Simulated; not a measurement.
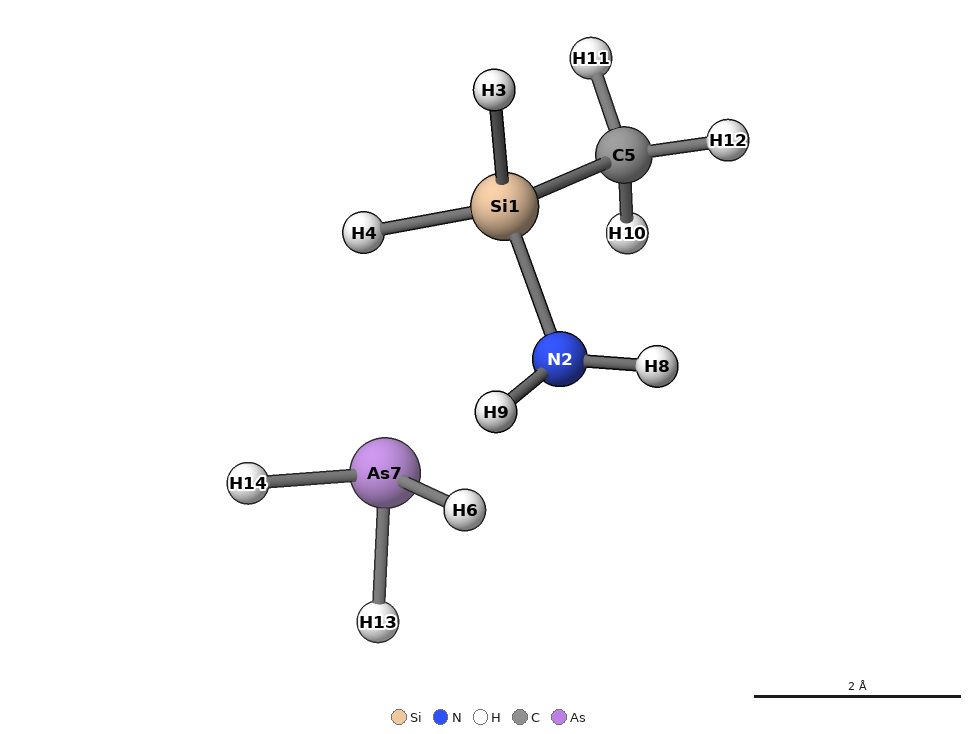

Numbered structure. The computed structure is the end point of a PBE0-D4/def2-TZVP optimisation.

What are the angles N2–Si1–H3, N2–Si1–H4, N2–Si1–C5, H3–Si1–C5, H4–Si1–C5, Si1–N2–H8, Si1–N2–H9, Si1–C5–H10, Si1–C5–H11, Si1–C5–H12?

```tsv
angle	degrees
N2–Si1–H3	114.6
N2–Si1–H4	106.2
N2–Si1–C5	109.3
H3–Si1–C5	108.3
H4–Si1–C5	111.7
Si1–N2–H8	119.2
Si1–N2–H9	119.0
Si1–C5–H10	111.0
Si1–C5–H11	110.5
Si1–C5–H12	110.9
```

The PBE0-D4/def2-TZVP run behind this (14 atoms in its input) took 81 s on 8 threads of Arm Neoverse V2. The host was shared, and the program was a development build.
